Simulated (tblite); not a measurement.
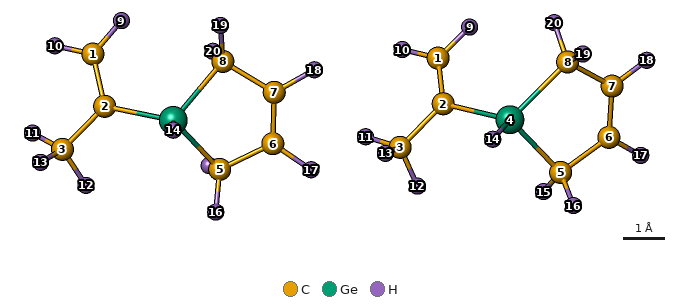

Two geometries of C7H12Ge, drawn at one scale. One is the start of a relaxation, the other its converged end. Style: ball-and-stick. Shown face on.

These are results of tblite 0.8.0, GFN2-xTB geometry optimisation, gas phase, not measurements. 

Which one is relaxed?

Answer. The right one is the relaxed one. H20 moves most after the best rigid fit: 1.46 Å. By element the largest moves are H 1.46 Å, C 0.64 Å, Ge 0.09 Å. Near-neighbour distances that change, for instance: C2–Ge4 1.893 → 1.978 Å, Ge4–C5 1.933 → 1.995 Å, C7–H18 1.140 → 1.082 Å, C6–C7 1.272 → 1.323 Å. Among the angles between lasting bonds that change: C2–Ge4–C8 106.8° → 116.6°, C2–Ge4–H14 117.0° → 108.6°, C3–C2–Ge4 123.6° → 115.6°. Among other motions, torsion angles change about Ge4–C8 by about 45°, Ge4–C5 by about 45°, C7–C8 by about 40°. Over 141 geometry steps the energy falls by 76.8 kJ/mol. The run took 2.2 s on 1 thread of Intel(R) Xeon(R) Processor (shared host).
